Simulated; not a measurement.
**Stack of 2H-MoTe2 under arsenene, unshifted in a perpendicular field**

What dipole does a perpendicular field induce in the stack of 2H-MoTe2 under arsenene, unshifted, and does the gap follow? A positive field points along +c.

Method: plane-wave DFT, PBE-D3(BJ), built-in PAW, in the first sound run; inputs show where later runs differ.

**1. Set-up**

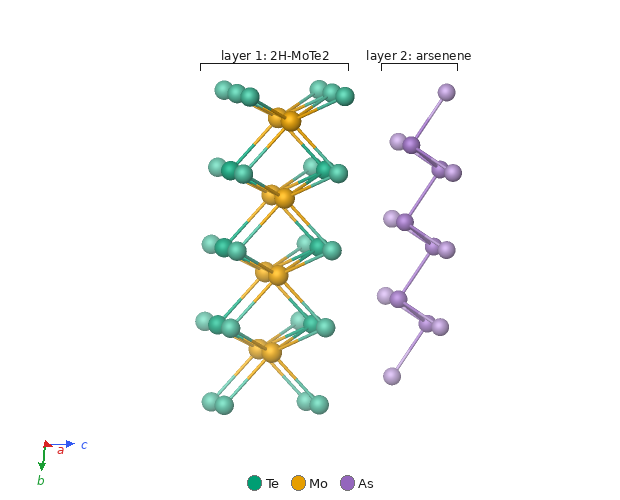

The cell as given, from the side, with the c axis across the page (tellurium teal, molybdenum orange, arsenic purple). 1×3×1 cells are drawn. Some periodic images of atoms are drawn too.

The cell holds 5 atoms: 2 Te, 1 Mo and 2 As. Its edges and angles: a = 3.580 Å, b = 3.580 Å, c = 26.324 Å, α = 90.0°, β = 90.0°, γ = 120.0°. Regions: layer 1: 2H-MoTe2, 3 atoms (2 Te and 1 Mo); layer 2: arsenene, 2 atoms (2 As). Vacuum lies along c.

**2. Relaxing the slab**

The starting cell is a guess, so the in-plane lattice and the atoms are relaxed first, with the slab cut off from its images along the normal. The program lengthens the vector along the normal by itself, so c and the volume that it reports differ from the typed ones.

Contents of input.yaml:

```yaml
crystal:
  lattice:
    - [3.58, 0.0, 0.0]
    - [-1.79, 3.1003709455, 0.0]
    - [0.0, 0.0, 26.3241026306]
  atoms:
    - { symbol: Te, position: [0.3333333333, 0.6666666667, 0.3418919963] }
    - { symbol: Mo, position: [0.0, 0.0, 0.4135773009] }
    - { symbol: Te, position: [0.3333333333, 0.6666666667, 0.4852626055] }
    - { symbol: As, position: [0.6666666667, 0.3333333333, 0.6049248042] }
    - { symbol: As, position: [0.3333333333, 0.6666666667, 0.6581080037] }
  periodic: [true, true, false]
kpoints:
  mp_grid: { grid: [12, 12, 1] }
hamiltonian:
  xc: pbe
  dispersion: d3bj
scf:
  occupations: { method: fermi_dirac, width: 0.05 }
  convergence: { dr2_threshold: 1.0e-09 }
relax:
  f_tol: 0.004
  max_steps: 90
  cell: {}
output:
  write_potential: true
  write_density: true
  volumetric_format: npy
```

On the command line:

```
> dft run input.yaml --threads 4 --pin off --max-ram 6144MiB --backend cpu --events-out ev --progress --plain --runs-dir out
```

Numbers of over 12 decimals in the logs are rounded to 6 here.

What it wrote:

```text
Warning: crystal.periodic: the lattice vector that does not repeat stood 0.000° off the slab's normal, 26.324 Å along it as the deck builds it. The run solves the slab on a vector along the normal, 40.448 Å long, with every atom where it was (on the deck's vector they left 18.00 Å outside them, and the widest stretch free of ions among them is 3.15 Å). A fractional position that the run reports is one of the run's ce [...]
Warning: relax.cell: scf.convergence.dr2_threshold = 1e-9 eV is looser than the 1.48910243296e-10 eV advised for a relaxation that steers and ends on the stress (1e-10 eV for each atom of the cell: 5, times the square of relax.cell.stress_2d_tol = 0.05 N/m over 18.3 Å (the atoms' height at the walk's start and 5 Å past either face), 2.729e-2 GPa, over a crystal's default 0.05). What an SCF threshold leaves in a stress goes as its square root, and in the free energy as the threshold itself, and one threshold admits the most on a small cell: [figures from the program's tests cut] Set scf.convergence.dr2_threshold to 1.48910243296e-10 eV or tighter. [rest of the remark cut]
crystal.periodic: the lattice vector that does not repeat stood 0.000° off the slab's normal, 26.324 Å along it as the deck builds it. The run solves the slab on a vector along the normal, 40.448 Å long, with every atom where it was (on the deck's vector they left 18.00 Å outside them, and the widest stretch free of ions among them is 3.15 Å). A fractional position that the run reports is one of the run's cell, which [...]
Engine: dft, aarch64-unknown-linux-gnu
Pseudopotentials: kind: paw
Pseudopotential: Te, paw, valence charge 16, recommended cutoff 420 eV (normal), Te.paw
Pseudopotential: Mo, paw, valence charge 14, recommended cutoff 420 eV (normal), Mo.paw
Pseudopotential: As, paw, valence charge 15, recommended cutoff 420 eV (normal), As.paw
Functional definition: PBE
  parameter kappa = 0.804
  parameter beta = 0.066725
  exchange = pbe_x(kappa = kappa, mu = beta*pi^2/3)
  correlation = pbe_c(beta = beta)
Crystal: 5 atoms, lattice volume = 448.948 Å³
Basis set: ecut = 420 eV, 8637 PW (Γ), exchange–correlation on 48×48×576 points (8 copies of the dense FFT grid, shifted against one another)
Bands: 46, of which v1, the nominal top of the filled ones, is band 38 counted from 1 (37 counted from 0)
Symmetry: 6 space group operations
Space group: P3m1 (ITA 156), of the structure as read, at distance tolerance 7.7e-5 Å
k-points: 19 of 144 (time reversal used)
Non-local potential: Te, projectors of the file, l = 0: 2, l = 1: 2, l = 2: 2, l = 3: 2
Non-local potential: Mo, projectors of the file, l = 0: 3, l = 1: 2, l = 2: 2, l = 3: 1
Non-local potential: As, projectors of the file, l = 0: 2, l = 1: 2, l = 2: 3, l = 3: 1
PAW form: soft (Blöchl's): semilocal exchange-correlation on the pseudo side does not see the compensation charge
PAW one-centre angular grid: Te, 590 points (default); XC on 64 Gauss nodes
PAW one-centre angular grid: Mo, 590 points (default); XC on 64 Gauss nodes
PAW one-centre angular grid: As, 590 points (default); XC on 64 Gauss nodes
Initial density: superposition of atomic densities (neutral atoms: chi_scale 0, normalization atom), corrected by the library's trained network
Initial wavefunctions: pseudopotential atomic-orbital guess
Functional: x = pbe(κ = 0.804, μ = 0.219515), c = pbe(β = 0.066725)
SCF iter   1: F=—  HF=-28630.761698 eV  |F-HF|=—  |Δ(HF+E_count)|=         —  Δρ=2.16e-3  dr2=1.11e-1  ethr=1.77e-3  ⟨swp⟩=16.7  Hψ=5534  notcnv=0
preconditioner: auto → Resta (q_TF=auto, 2.029 Å⁻¹)  ε∞=2.5  [insulator: Δε(μ)=0.964 eV  Ē_g=7.614 eV  σ=0.050 eV  W_gap=1.00  n_scr=32 (ndim 8)  ℏωp=9.3 eV  f_vac=0.700  D(μ)=0.00/eV (n_scr^D=0)  ε∞_Penn≈2.5  vacuum switching on, ρ_ref=4.2e-3 e/Å³]
SCF iter   2: F=—  HF=-28630.785454 eV  |F-HF|=—  |Δ(HF+E_count)|=   2.38e-2  Δρ=2.32e-3  dr2=4.66e-1  ethr=1.46e-4  ⟨swp⟩=4.2  Hψ=1955  notcnv=0  defer=19
SCF iter   3: F=—  HF=-28630.755738 eV  |F-HF|=—  |Δ(HF+E_count)|=   2.97e-2  Δρ=9.16e-4  dr2=6.26e-3  ethr=1.46e-4  ⟨swp⟩=3.8  Hψ=1360  notcnv=0  defer=19
SCF iter   4: F=—  HF=-28630.757352 eV  |F-HF|=—  |Δ(HF+E_count)|=   1.61e-3  Δρ=5.15e-4  dr2=4.38e-3  ethr=8.23e-6  ⟨swp⟩=2.5  Hψ=1366  notcnv=0  defer=18
SCF iter   5: F=—  HF=-28630.757037 eV  |F-HF|=—  |Δ(HF+E_count)|=   3.15e-4  Δρ=1.98e-4  dr2=3.34e-4  ethr=5.76e-6  ⟨swp⟩=2.7  Hψ=1057  notcnv=0  defer=18
SCF iter   6: F=—  HF=-28630.757029 eV  |F-HF|=—  |Δ(HF+E_count)|=   7.37e-6  Δρ=5.32e-5  dr2=1.12e-5  ethr=4.39e-7  ⟨swp⟩=3.1  Hψ=1284  notcnv=0  defer=18
SCF iter   7: F=—  HF=-28630.757014 eV  |F-HF|=—  |Δ(HF+E_count)|=   1.55e-5  Δρ=1.93e-5  dr2=2.22e-6  ethr=1.47e-8  ⟨swp⟩=3.0  Hψ=1782  notcnv=0  defer=18
SCF iter   8: F=—  HF=-28630.757045 eV  |F-HF|=—  |Δ(HF+E_count)|=   3.16e-5  Δρ=1.08e-5  dr2=4.05e-6  ethr=2.92e-9  ⟨swp⟩=3.0  Hψ=1802  notcnv=0  defer=18
SCF iter   9: F=—  HF=-28630.757045 eV  |F-HF|=—  |Δ(HF+E_count)|=   1.11e-8  Δρ=5.77e-6  dr2=3.74e-7  ethr=2.92e-9  ⟨swp⟩=2.7  Hψ=1160  notcnv=0  defer=18
SCF iter  10: F=—  HF=-28630.757045 eV  |F-HF|=—  |Δ(HF+E_count)|=   1.04e-8  Δρ=2.25e-6  dr2=2.60e-8  ethr=4.93e-10  ⟨swp⟩=3.1  Hψ=1326  notcnv=0  defer=18
SCF iter  11: F=—  HF=-28630.757045 eV  |F-HF|=—  |Δ(HF+E_count)|=   2.39e-8  Δρ=6.61e-7  dr2=7.85e-9  ethr=3.42e-11  ⟨swp⟩=3.2  Hψ=1828  notcnv=0  defer=18
SCF iter  12: F=—  HF=-28630.757045 eV  |F-HF|=—  |Δ(HF+E_count)|=   1.51e-9  Δρ=4.09e-7  dr2=5.05e-9  ethr=1.03e-11  ⟨swp⟩=3.0  Hψ=1191  notcnv=0  defer=18
SCF iter  13: F=-28630.757045 eV  HF=-28630.757045 eV  |F-HF|=1.00e-9  |Δ(HF+E_count)|=  6.62e-10  Δρ=1.36e-7  dr2=1.04e-10  ethr=1.32e-12  ⟨swp⟩=10.9  Hψ=7256  notcnv=0
SCF 1 converged in 13 iterations: F = -28630.757045 eV  dr2 = 1.04e-10
  greatest PAW one-centre occupation: 0.999 electrons in one spin orbital (limit 2), on the As atom at site 3 (counted from 0), in its partial waves of l = 2
relax step   1: F+E_penalty+E_count = -28630.75704542 eV  Δ(F+E_penalty+E_count) = +0.000e0 eV  max|allowed force component| = 1.173e0 eV/Å  Δτ_max = 0.0000 Å  P = -4.315 N/m  Ω = 448.948 Å³  fix = [c, alpha, beta]  reactions: c +0.000 N/m  (13 SCF iters, accepted)
Crystal: 5 atoms, lattice volume = 442.001 Å³
Basis set: ecut = 420 eV, 8517 PW (Γ), exchange–correlation on 48×48×576 points (8 copies of the dense FFT grid, shifted against one another)
Initial density: handed on by an earlier stage of this run
Initial wavefunctions: those handed on with the density
iter 1 solved again at ethr=3.41e-4 eV; its pass at ethr=3.10e-3 eV (dr2=2.59e-1 eV) is discarded
[...]
SCF iter   9: F=—  HF=-28630.894504 eV  |F-HF|=—  |Δ(HF+E_count)|=   2.14e-6  Δρ=5.27e-6  dr2=3.39e-7  ethr=1.19e-8  ⟨swp⟩=2.7  Hψ=1018  notcnv=0  defer=10
SCF iter  10: F=—  HF=-28630.894532 eV  |F-HF|=—  |Δ(HF+E_count)|=   2.77e-5  Δρ=1.16e-6  dr2=8.59e-9  ethr=4.47e-10  ⟨swp⟩=3.9  Hψ=1987  notcnv=0  defer=10
SCF iter  11: F=—  HF=-28630.894532 eV  |F-HF|=—  |Δ(HF+E_count)|=   7.27e-9  Δρ=4.56e-7  dr2=1.84e-9  ethr=1.13e-11  ⟨swp⟩=3.3  Hψ=1709  notcnv=0  defer=10
SCF iter  12: F=-28630.894532 eV  HF=-28630.894532 eV  |F-HF|=1.24e-10  |Δ(HF+E_count)|=   1.59e-9  Δρ=1.66e-7  dr2=3.18e-10  ethr=1.32e-12  ⟨swp⟩=11.8  Hψ=5983  notcnv=0
SCF 3 converged in 12 iterations: F = -28630.894532 eV  dr2 = 3.18e-10
relax step   3: F+E_penalty+E_count = -28630.89453203 eV  Δ(F+E_penalty+E_count) = -1.375e-1 eV  max|allowed force component| = 2.435e-1 eV/Å  Δτ_max = 0.0938 Å  P = -0.844 N/m  Ω = 438.978 Å³  energy of the carried Pulay correction = +4.428e-4 eV  fix = [c, alpha, beta]  reactions: c -0.000 N/m  (12 SCF iters, accepted)
[...]
relax step   4: F+E_penalty+E_count = -28630.89996476 eV  Δ(F+E_penalty+E_count) = -5.433e-3 eV  max|allowed force component| = 1.733e-1 eV/Å  Δτ_max = 0.0971 Å  P = +0.271 N/m  Ω = 437.772 Å³  energy of the carried Pulay correction = +4.971e-4 eV  fix = [c, alpha, beta]  reactions: c +0.000 N/m  (12 SCF iters, accepted)
[...]
relax step   5: F+E_penalty+E_count = -28630.90138468 eV  Δ(F+E_penalty+E_count) = -1.420e-3 eV  max|allowed force component| = 2.832e-2 eV/Å  Δτ_max = 0.0486 Å  P = +0.087 N/m  Ω = 437.563 Å³  energy of the carried Pulay correction = +5.065e-4 eV  fix = [c, alpha, beta]  reactions: c +0.000 N/m  (12 SCF iters, accepted)
[...]
relax step   6: F+E_penalty+E_count = -28630.90154157 eV  Δ(F+E_penalty+E_count) = -1.569e-4 eV  max|allowed force component| = 7.585e-3 eV/Å  Δτ_max = 0.0127 Å  P = +0.008 N/m  Ω = 437.873 Å³  energy of the carried Pulay correction = +4.925e-4 eV  fix = [c, alpha, beta]  reactions: c +0.000 N/m  (10 SCF iters, accepted)
[...]
relax step   7: F+E_penalty+E_count = -28630.90153974 eV  Δ(F+E_penalty+E_count) = +1.830e-6 eV  max|allowed force component| = 3.747e-3 eV/Å  Δτ_max = 0.0024 Å  P = -0.008 N/m  Ω = 438.002 Å³  energy of the carried Pulay correction = +4.867e-4 eV  fix = [c, alpha, beta]  reactions: c +0.000 N/m  (8 SCF iters, accepted)
Initial wavefunctions: pseudopotential atomic-orbital guess (no wavefunctions were taken with the density)
iter 1 solved again at ethr=9.77e-7 eV; its pass at ethr=3.10e-3 eV (dr2=7.43e-4 eV) is discarded
SCF iter   1: F=—  HF=-28630.901025 eV  |F-HF|=—  |Δ(HF+E_count)|=         —  Δρ=1.51e-5  dr2=1.86e-7  ethr=9.77e-7  ⟨swp⟩=6.2  Hψ=8592  notcnv=0
eigensolver tolerance schedule: the retry pair's looser diagonalisation over-reported the residual by 3998.25 of it (diagonalisation noise at an unbounded share of the residual, at the tolerance the schedule requests for it); recorded, not acted on — ethr = c·dr2/N_el stays at c = 1.0e-1
preconditioner: auto → Resta (q_TF=auto, 2.038 Å⁻¹)  ε∞=2.4  [insulator: Δε(μ)=0.884 eV  Ē_g=7.886 eV  σ=0.050 eV  W_gap=1.00  n_scr=26 (ndim 8)  ℏωp=9.4 eV  f_vac=0.705  D(μ)=0.00/eV (n_scr^D=0)  ε∞_Penn≈2.4  vacuum switching on, ρ_ref=4.5e-3 e/Å³]
SCF iter   2: F=—  HF=-28630.901035 eV  |F-HF|=—  |Δ(HF+E_count)|=   9.50e-6  Δρ=7.94e-6  dr2=1.43e-7  ethr=2.44e-10  ⟨swp⟩=5.1  Hψ=2861  notcnv=0
SCF iter   3: F=—  HF=-28630.901035 eV  |F-HF|=—  |Δ(HF+E_count)|=   8.09e-8  Δρ=6.06e-6  dr2=5.22e-7  ethr=1.88e-10  ⟨swp⟩=3.0  Hψ=1695  notcnv=0  recentre
SCF iter   4: F=—  HF=-28630.901035 eV  |F-HF|=—  |Δ(HF+E_count)|=   3.63e-8  Δρ=2.18e-6  dr2=2.02e-8  ethr=1.88e-10  ⟨swp⟩=3.0  Hψ=1304  notcnv=0
SCF iter   5: F=—  HF=-28630.901035 eV  |F-HF|=—  |Δ(HF+E_count)|=   5.86e-9  Δρ=9.44e-7  dr2=3.51e-8  ethr=2.66e-11  ⟨swp⟩=3.0  Hψ=1324  notcnv=0
SCF iter   6: F=-28630.901035 eV  HF=-28630.901035 eV  |F-HF|=9.46e-11  |Δ(HF+E_count)|=   2.46e-9  Δρ=2.90e-7  dr2=2.61e-10  ethr=1.32e-12  ⟨swp⟩=16.3  Hψ=7466  notcnv=0
SCF 8 converged in 6 iterations: F = -28630.901035 eV  dr2 = 2.61e-10
relax step   8: F+E_penalty+E_count = -28630.90103480 eV  Δ(F+E_penalty+E_count) = +5.049e-4 eV  max|allowed force component| = 3.769e-3 eV/Å  Δτ_max = 0.0000 Å  P = -0.007 N/m  Ω = 438.002 Å³  fix = [c, alpha, beta]  reactions: c +0.000 N/m  stress off target by 7.38e-3 N/m on what of the cell is left free  SCF on the basis re-selected at this cell (its energy is not comparable with the rows above)  (6 SCF iters)
basis re-selected at this cell: Δ(F+E_penalty+E_count) = +5.049e-4 eV, ΔP = +0.001 N/m vs the last step (what re-selecting the basis moved, of the pressure what is left beyond the Pulay correction that the steps carried, after the strain that the cell walked since its last selection, with what the two solves' SCF thresholds leave and, on support functions, any second-order correction that the steps lacked; it is no m [...]
SCF converged after 6 iterations
Free energy (F): -28630.901035 eV
Harris-Foulkes:  -28630.901035 eV  (|F-HF|=9.46e-11)
Internal energy: -28630.901019 eV  (E = F + TS)
E sigma→0 (E₀):  -28630.901027 eV
Entropy (-TS):   -0.000016 eV (-0.003 meV/atom)
Fermi energy:    -4.273339 eV
--- Per-component energies (eV) ---
  E_band       = -2277.110081
  E_kinetic    = 1009.350097
  E_local      = -326648.323622  (includes V_loc(G=0)·N_el)
  E_nonlocal   = -1817.793179
  E_hartree    = 163107.487717
  E_xc         = -591.011354
  E_vxc        = -596.330812  (∫ρ·V_xc dr)
  E_paw        = -16196.020875  (= ΣΔE_a)
  E_vpaw       = -438.990577  (= ΣTr[D̂ρ^β])
  E_aug_tail   = -0.000285  (compensation charges beyond the density's cutoff)
  E_ewald      = 152507.387290
  E_disp       = -1.976808  (pairwise vdW)
  E_smearing   = -0.000016  (= −TS)
  E_closure    = -0.000000  (closes the sum)
  Σ components = -28630.901035   (vs F -28630.901035, Δ=0.00e0)
--- Forces (eV/Å), atoms counted from 1 ---
  atom   1  Te     0.00000000    -0.00000000     0.00050132
  atom   2  Mo     0.00000000     0.00000000     0.00005122
  atom   3  Te     0.00000000     0.00000000    -0.00030159
  atom   4  As     0.00000000     0.00000000    -0.00376918
  atom   5  As     0.00000000     0.00000000     0.00351836
  max |Σ_I F_I| component: 1.26e-7 eV/Å
--- 2D stress c σ (N/m, compression-positive) ---
       -0.007381       0.000000       0.000000
        0.000000      -0.007381       0.000000
        0.000000       0.000000       0.000000
  P = ½ c Tr σ = -0.0074 N/m
--- Band table (eV; the first three rows and the last of 19) ---
  k-point 0: bands = [... 34 lower, -5.7353, -5.1564, -5.1564, -4.7917, -2.6942, -1.8426, -1.8426, -1.6500, ... 4 higher]
  k-point 1: bands = [... 34 lower, -5.8964, -5.5536, -5.3798, -4.7114, -2.4209, -2.1603, -1.9580, -1.8006, ... 4 higher]
  k-point 2: bands = [... 34 lower, -6.1407, -5.8662, -5.5581, -4.9285, -3.0560, -2.7916, -2.4543, -2.2336, ... 4 higher]
  k-point 18: bands = [... 34 lower, -7.4518, -7.3680, -6.5543, -4.8791, -3.8272, -3.5418, -3.0331, -2.4325, ... 4 higher]
  the weakly bound empty levels are not read free of the cell's end (no_gap_told)
--- Relaxed structure (7 steps of the walk, 6 accepted, 1 SCFs on fresh bases) ---
  F+E_penalty+E_count = -28630.90103480 eV   max|allowed force component| = 3.769e-3 eV/Å   (the final SCF, on the basis selected at the relaxed cell)
  cell:  # Å, volume = 438.0021 Å³
    - [3.536089, 0.0, 0.0]
    - [-1.768044, 3.062343, 0.0]
    - [0.0, 0.0, 40.448205]
  atoms:
    - { symbol: Te, position: [0.333333, 0.666667, 0.226248] }
    - { symbol: Mo, position: [-2.9605947297057275e-18, 1.9984014442477333e-17, 0.270867] }
    - { symbol: Te, position: [0.333333, 0.666667, 0.315428] }
    - { symbol: As, position: [0.666667, 0.333333, 0.391063] }
    - { symbol: As, position: [0.333333, 0.666667, 0.425868] }
```

Elapsed: 95 s, on 4 threads of Arm Neoverse V2, shared host; peak memory 0.98 GiB; 6.2 min of CPU time.

Step by step:

| step | energy less that of the first step (eV) | largest force component (eV/Å) | volume (Å³) |
| --- | --- | --- | --- |
| 1 | 0.0000 | 1.1731 | 448.95 |
| 2 | 0.0135 | 1.5763 | 442.00 |
| 3 | -0.1375 | 0.2435 | 438.98 |
| 4 | -0.1429 | 0.1733 | 437.77 |
| 5 | -0.1443 | 0.0283 | 437.56 |
| 6 | -0.1445 | 0.0076 | 437.87 |
| 7 | -0.1445 | 0.0037 | 438.00 |
| 8* | -0.1440 | 0.0038 | 438.00 |

Relaxation steps marked * repeat the geometry before them on a plane-wave basis chosen anew for their cell, so energy and pressure can jump there. Relaxation step 2 was tried and not accepted.

Forces are held to the 6 operations that the run works with; a distortion that breaks them can't arise in this run.

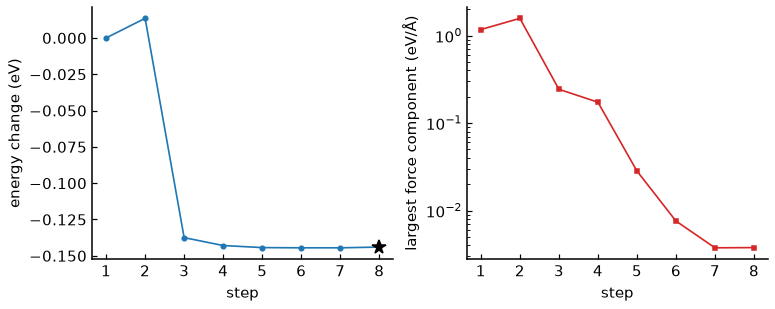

Energy and largest force along the relaxation. Stars mark steps on a basis chosen anew.

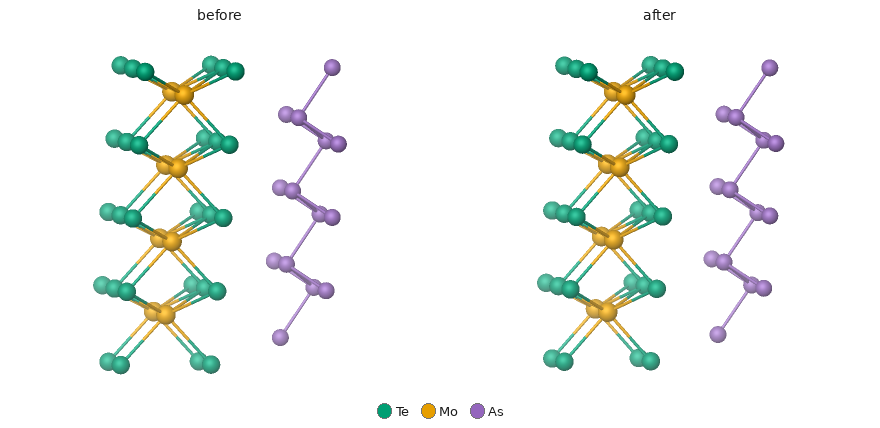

The structure before and after the relaxation, drawn at the same scale.

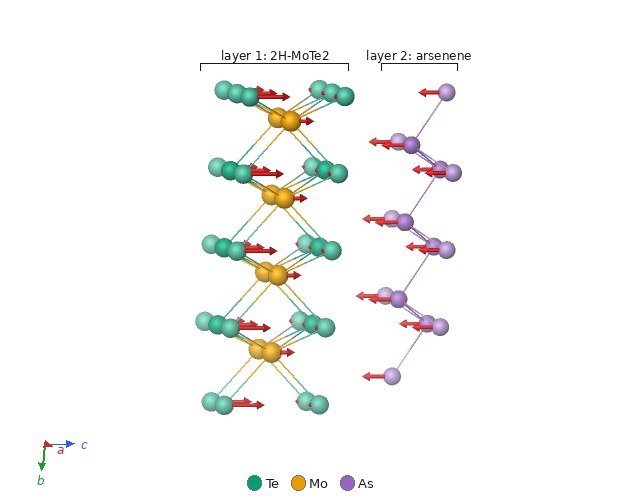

Displacements in the relaxation, exaggerated, measured against the changing cell; the longest in the cell stands for 0.15 Å. 1×3×1 cells are drawn. Some periodic images of atoms are drawn too.

| cell as run | before | after | change |
| --- | --- | --- | --- |
| a (Å) | 3.580 | 3.536 | -1.2 % |
| b (Å) | 3.580 | 3.536 | -1.2 % |

The atoms that moved most (Å, along periodic axes as changes of fractional coordinates times the final cell, across vacuum about the mean position):

| atom | dx | dy | dz | length |
| --- | --- | --- | --- | --- |
| Te1 | 0.000 | 0.000 | 0.151 | 0.151 |
| As4 | 0.000 | 0.000 | -0.106 | 0.106 |
| As5 | 0.000 | 0.000 | -0.098 | 0.098 |
| Mo2 | 0.000 | 0.000 | 0.069 | 0.069 |
| Te3 | 0.000 | 0.000 | -0.016 | 0.016 |

Final coordinates:

```cif
data_structure
_symmetry_space_group_name_H-M 'P 1'
_symmetry_Int_Tables_number 1
_cell_length_a 3.5361
_cell_length_b 3.5361
_cell_length_c 40.4482
_cell_angle_alpha 90.000
_cell_angle_beta 90.000
_cell_angle_gamma 120.000
_cell_volume 438.00
loop_
_atom_site_label
_atom_site_type_symbol
_atom_site_fract_x
_atom_site_fract_y
_atom_site_fract_z
_atom_site_occupancy
Te1 Te 0.33333 0.66667 0.22625 1
Mo2 Mo 0.00000 0.00000 0.27087 1
Te3 Te 0.33333 0.66667 0.31543 1
As4 As 0.66667 0.33333 0.39106 1
As5 As 0.33333 0.66667 0.42587 1
```

The lattice constant a goes from 3.580 to 3.536 Å.

(Part 1 of 4 ends here.)

[Logs are printed without paths, hosts, clocks, repeated set-up lines and the standing remarks that a program may print on its own settings, such as how far it seeks lower states.]

[Hosts, paths, dates, database ids (printed as entryN), source tags and the programs' standing remarks are cut or masked in the printed files.]

[Maps of the electrostatic potential energy from the program leave out the sawtooth potential of an applied field or a dipole correction, so their vacuum need not be flat; planar profiles and work functions include it.]
